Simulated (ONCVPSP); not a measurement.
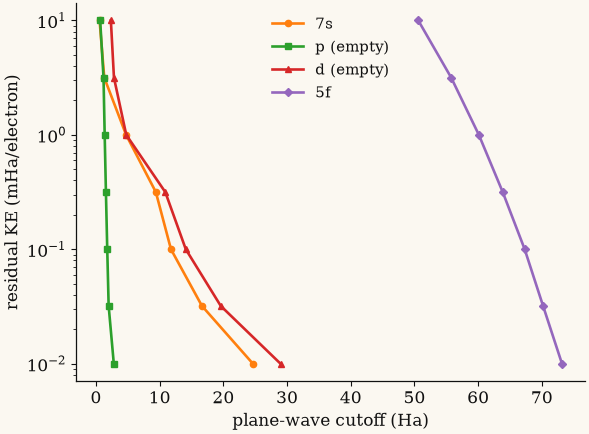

Residual kinetic energy of the pseudo-waves (the first of each channel, and further valence shells) beyond the plane-wave cutoff, as the generator prints it.

Input of ONCVPSP 4.0.1:

```
# ATOM AND REFERENCE CONFIGURATION
# atsym  z   nc   nv     iexc    psfile
  Cf 98.00   15    2  -116133      upf
#
#   n    l    f
    1    0    2.00
    2    0    2.00
    2    1    6.00
    3    0    2.00
    3    1    6.00
    3    2   10.00
    4    0    2.00
    4    1    6.00
    4    2   10.00
    4    3   14.00
    5    0    2.00
    5    1    6.00
    5    2   10.00
    6    0    2.00
    6    1    6.00
    5    3   10.00
    7    0    2.00
#
# PSEUDOPOTENTIAL AND OPTIMIZATION
# lmax
    3
#
#   l,   rc,      ep,       ncon, nbas, qcut
    0    3.55    0.00    3    7    1.40
    1    3.70    0.17    3    6    2.40
    2    3.80    0.11    3    7    2.40
    3    1.40    0.00    4    8   12.50
#
# LOCAL POTENTIAL
# lloc, lpopt,  rc(5),   dvloc0
    4    5    1.00    2.00
#
# VANDERBILT-KLEINMAN-BYLANDER PROJECTORs
# l, nproj, debl
    0    2    2.10
    1    2    0.70
    2    1    3.90
    3    2    2.30
#
# MODEL CORE CHARGE
# icmod, fcfact, rcfact
    3    2.75    1.30
#
# LOG DERIVATIVE ANALYSIS
# epsh1, epsh2, depsh
   -2.00    5.00    0.02
#
# OUTPUT GRID
# rlmax, drl
    6.00    0.01
#
# TEST CONFIGURATIONS
# ncnf
    4
# nvcnf
#   n    l    f
    2
    5    3   10.00
    7    0    1.00
#
    2
    5    3   10.00
    7    0    0.00
#
    2
    5    3    9.00
    7    0    0.00
#
    3
    5    3   10.00
    7    0    1.00
    6    2    1.00
#
```

Command:
```bash
oncvpsp.x < Cf.dat > Cf.out
```

Functional and relativity: PBEsol, scalar-relativistic.

In the p channel the program set the typed energies aside and used 0.050, 0.750 Ha. In the d channel the program set the typed energies aside and used -0.029 Ha.

Q: Which wave is the hardest at 1 mHa per electron, and which settings govern it?

A: 5f, with rc = 1.40 bohr and qcut = 12.5 1/bohr. The optimisation minimises, but can't always remove, the kinetic energy above qcut²/2 = 78.1 Ha, and a larger rc would as a rule soften the wave at some cost in transferability.

Q: Read the cutoffs for an error of 1 mHa per electron.

A: 5f: 60 Ha; d (empty): 4.8 Ha; 7s: 4.7 Ha; p (empty): 1.4 Ha.

Q: Which cutoffs does the potential need for its occupied states?

A: 60 Ha for 1 mHa and 67 Ha for 0.1 mHa per electron. The first is set by 5f.

The potential isn't sound: its ghost test gives GHOST(-) flagged for s at -359.1 eV, s at -28.9 eV, p at -280.3 eV, p at -6.3 eV, p at -0.63 eV; GHOST(+) flagged for d at 215.9 eV (the first five of each kind).

Run time: the ONCVPSP run behind this needed 6.6 s (wall time) on one thread (processor not recorded).
